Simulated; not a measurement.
The neutral francium atom; electrons: [Rn] 7s1 (high spin). It is put inside a hard spherical wall of varying radius. Level of theory: scalar-relativistic Kohn-Sham, LDA (Slater exchange, Perdew-Wang correlation), spin-polarised, spherical densities, point nucleus. Computed with the in-house radial solver. Wanted, and plotted below: the outer orbital energies (spin up), on a scale that is linear within ±10 eV and logarithmic beyond.

The levels rise as the wall closes in: 7s↑ goes from −2.50 eV at 20 bohr to 704.6 eV at 1.5 bohr and passes zero between 8 and 4 bohr. On compression 6d↑ drops below 7p↑ between 12 and 10 bohr and 6d↑ drops below 7s↑ between 8 and 4 bohr; in each crossing pair the level of higher l rises less. The fastest to rise is 7p↑ (by 792.1 eV), the slowest 5d↑ (by 162.2 eV): the wall presses hardest on the most extended orbitals.

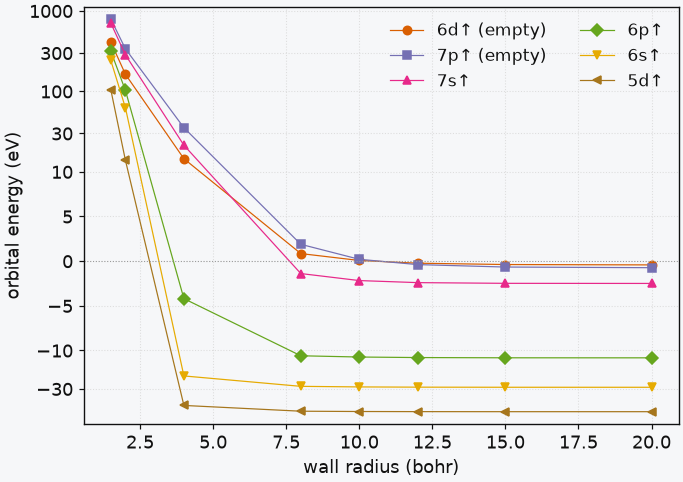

Cost: 8 timed runs behind this took 0.33 to 0.36 s of wall time each (median 0.35 s), on one thread (processor not recorded).
